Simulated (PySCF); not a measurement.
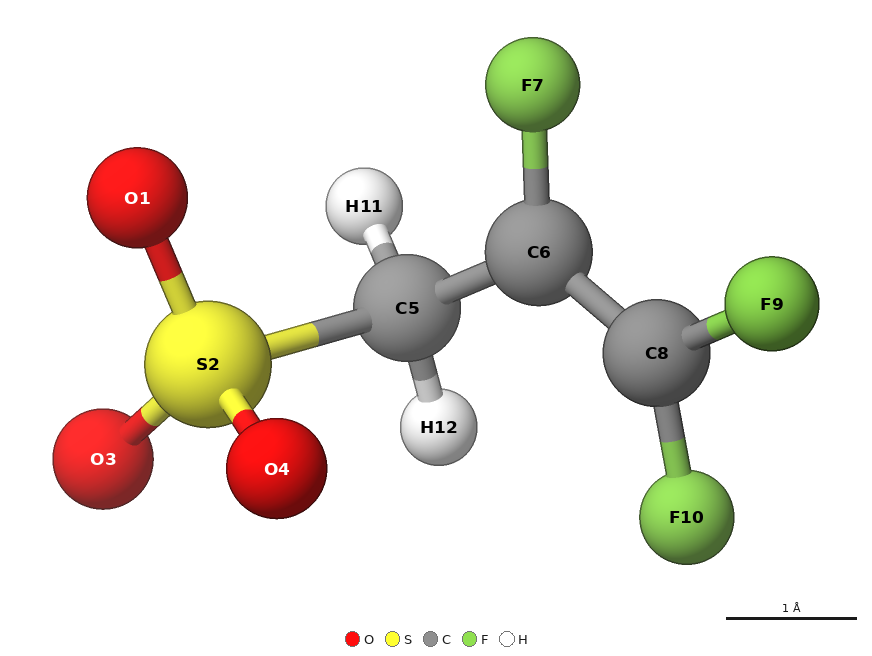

Atoms carry their numbers in the input. Charge −1, singlet. Computed geometry: GFN2-xTB optimisation. No frequency run is at hand to confirm it as a minimum.

Which atoms are bonded, and how long are the bonds?

```csv
bond,length (Å),order
O1–S2,1.450,delocalised
S2–O3,1.455,delocalised
S2–O4,1.451,delocalised
S2–C5,1.902,single
C5–C6,1.446,single
C5–H11,1.082,single
C5–H12,1.081,single
C6–F7,1.354,single
C6–C8,1.333,double
C8–F9,1.343,single
C8–F10,1.338,single
```

Run time: the PBE0/pcSseg-1 NMR shielding run behind this (12 atoms in its input) took 34 s of wall time on one thread (processor not recorded).
